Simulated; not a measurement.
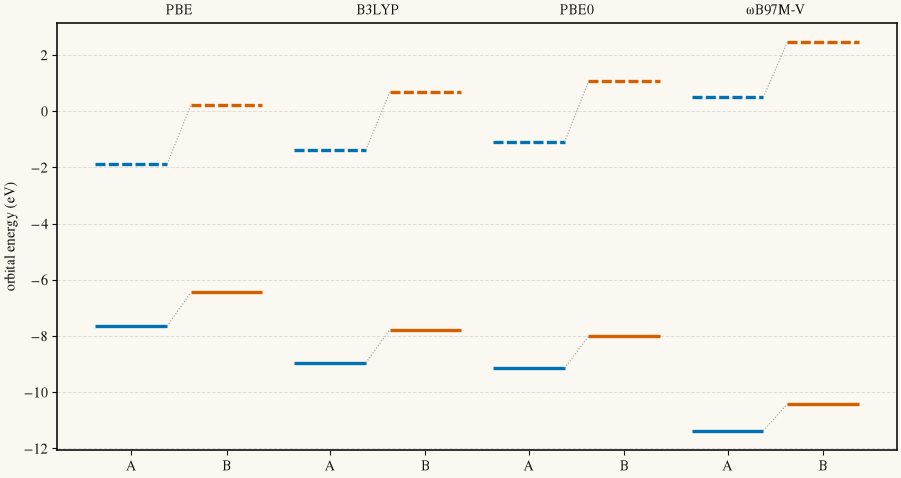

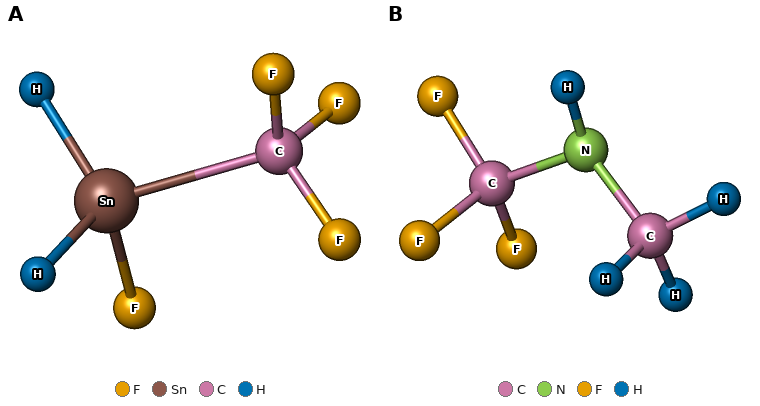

One change: A, CH₂F₄Sn (SMILES [F][SnH2][C](F)(F)F), becomes B, C₂H₄F₃N (SMILES CNC(F)(F)F). SnH₂F (bound through Sn) on C is replaced by CH₄N (bound through N). HOMO (solid) and LUMO (dashed) computed in def2-TZVPP at PBE0-D4/def2-TZVP geometries, both minima by their frequencies, gas phase. Empty levels above zero depend strongly on the basis.

Q: What does the change do to HOMO and LUMO?

A: PBE: the HOMO rises by 1.20 eV, the LUMO rises by 2.11 eV, and the separation goes from 5.76 to 6.66 eV. B3LYP: the HOMO rises by 1.17 eV, the LUMO rises by 2.05 eV, and the separation goes from 7.57 to 8.46 eV. PBE0: the HOMO rises by 1.13 eV, the LUMO rises by 2.15 eV, and the separation goes from 8.05 to 9.07 eV. ωB97M-V: the HOMO rises by 0.95 eV, the LUMO rises by 1.96 eV, and the separation goes from 11.87 to 12.87 eV.

Q: Do the functionals agree on the effect?

A: They agree on the direction for both levels; the HOMO shift lies between 0.95 and 1.20 eV and the LUMO shift between 1.96 and 2.15 eV, while the separations themselves differ by up to 6.2 eV between functionals.

Caveats: core potentials past krypton; spin-orbit coupling is left out, and with Sn it can shift these values.
